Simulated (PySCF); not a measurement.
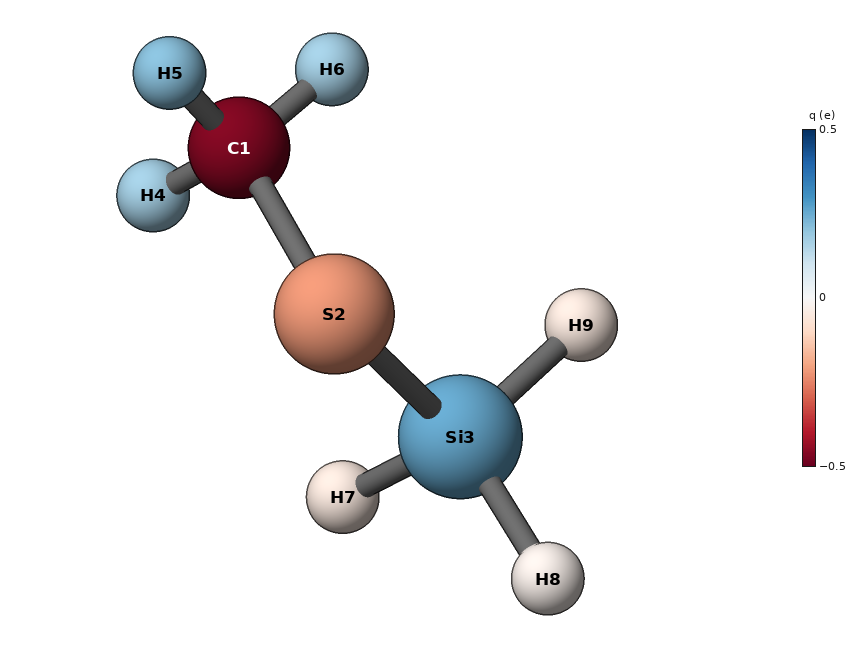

Atoms are coloured by their ESP-fitted charges. Computed geometry: PBE0-D3(BJ)/def2-SVP optimisation. No frequency run is at hand to confirm it as a minimum. Method: PBE0/pcSseg-1, gas phase (PySCF 2.14.0).

### Which atom carries the highest charge (most positive or least negative)?

Si3 (0.25 e).

### And the lowest?

C1 (−0.46 e).

Give the ESP-fitted charges atom by atom.

```
atom  value (e)
  C1      −0.46
  S2      −0.22
 Si3       0.25
  H4       0.17
  H5       0.21
  H6       0.17
  H7      −0.05
  H8      −0.03
  H9      −0.05
```

Time and hardware: the PBE0/pcSseg-1 NMR shielding run behind this (9 atoms in its input) took 4.7 s of wall time on one thread (processor not recorded).
